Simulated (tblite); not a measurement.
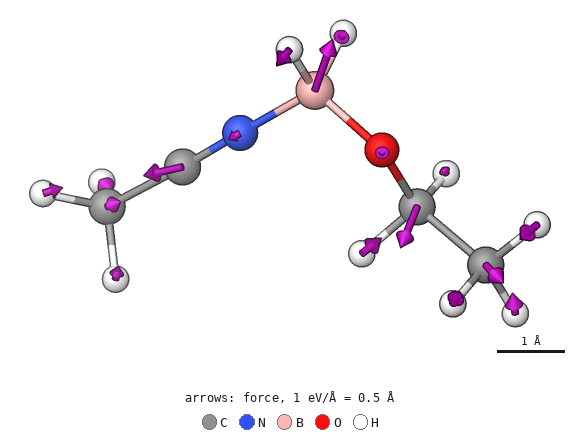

Starting geometry of C4H10BNO with the computed forces as purple arrows. Style: ball-and-stick. Shown at a tilt.

Method: GFN2-xTB geometry optimisation, gas phase in tblite 0.8.0. 

What follows when this structure is relaxed?

Answer. It isn't relaxed: the largest force vector, on the B atom, is 1.88 eV/Å. The final displacements have little in common with the starting forces (cosine between the two patterns 0.16). After 123 geometry steps the energy has fallen by 0.442 eV. An H atom moves most after the best rigid fit: 0.69 Å. By element the largest moves are H 0.69 Å, N 0.42 Å, C 0.41 Å, O 0.32 Å, B 0.26 Å. Some distances before and after: B–N 1.483 → 1.581 Å, C–C 1.475 → 1.430 Å, B–H 1.218 → 1.184 Å, C–H 1.119 → 1.087 Å. Among the angles between lasting bonds that change: C–N–B 179.2° → 155.1°, H–B–H 103.8° → 116.3°, N–B–O 115.1° → 103.7°. Groups turn about B–O by about 25°.

Run time: the GFN2-xTB geometry optimisation behind this (17 atoms in its input) needed 1.1 s (wall time) on one thread of Arm Neoverse N1, with a peak memory of 0.18 GiB. The host was shared with other jobs.
